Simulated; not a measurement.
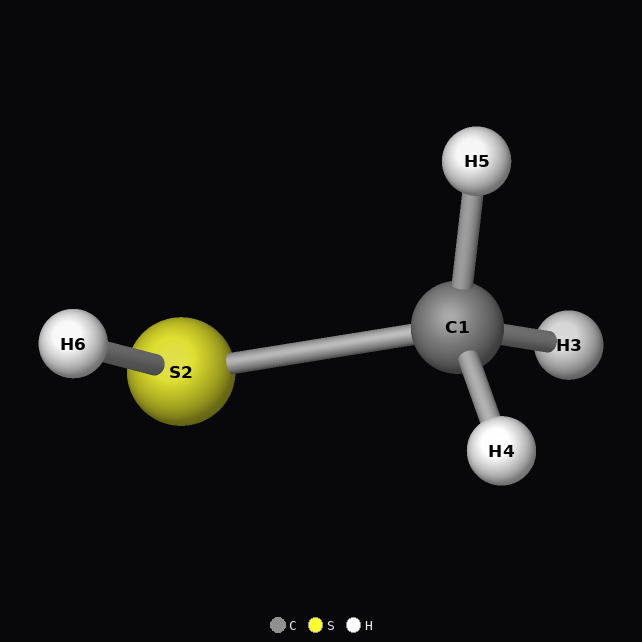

Atoms carry their numbers in the input. The geometry was computed by an optimisation with PBE0-D4/def2-TZVP. No frequency run is at hand to confirm it as a minimum.

List the bonds and their lengths.

| bond | length (Å) |
| --- | --- |
| C1–S2 | 1.806 |
| C1–H3 | 1.090 |
| C1–H4 | 1.089 |
| C1–H5 | 1.089 |
| S2–H6 | 1.342 |

The PBE0-D4/def2-TZVP relaxation behind this (6 atoms in its input) took 12 s of wall time on 2 threads of Intel Xeon Platinum 8488C. The host was shared, and the program was a development build.
